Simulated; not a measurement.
# GeSe: a phonon dispersion with imaginary modes

GeSe in the hexagonal space group P6₃/mmc, a = 3.833 Å and c = 6.893 Å. The phonons were computed with PBEsol by density-functional perturbation theory on 3 × 3 × 2 wavevectors (a plane-wave cutoff of 420 eV and 12 × 12 × 8 k-points), at the computed lattice constants.

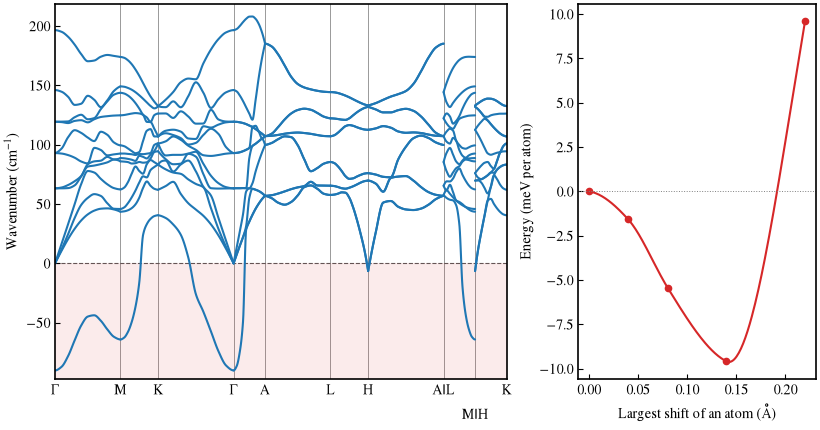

Imaginary frequencies are drawn below zero, as usual. Two branches dip below zero; the softest mode has 90.3i cm⁻¹, at Γ. In the harmonic approximation the energy therefore falls when the atoms are displaced along that mode, so this structure of GeSe isn't a minimum of the energy with PBEsol. The right-hand panel shows the energy as the atoms are moved along this pattern in the fixed cell: it falls to −9.6 meV per atom at a shift of about 0.14 Å and then rises again, one side of a double well. Interpolated over the whole Brillouin zone, roughly 2 % of the modes are imaginary.

The structure was drawn up for calculations; no measured crystal of this kind stands behind it.

Measured cost: 30 min on 4 threads of Arm Neoverse V1, shared host (DFPT phonons, PBEsol, GeSe, 4 atoms, k-mesh 12×12×8, cutoff 420 eV, q-mesh 3×3×2).
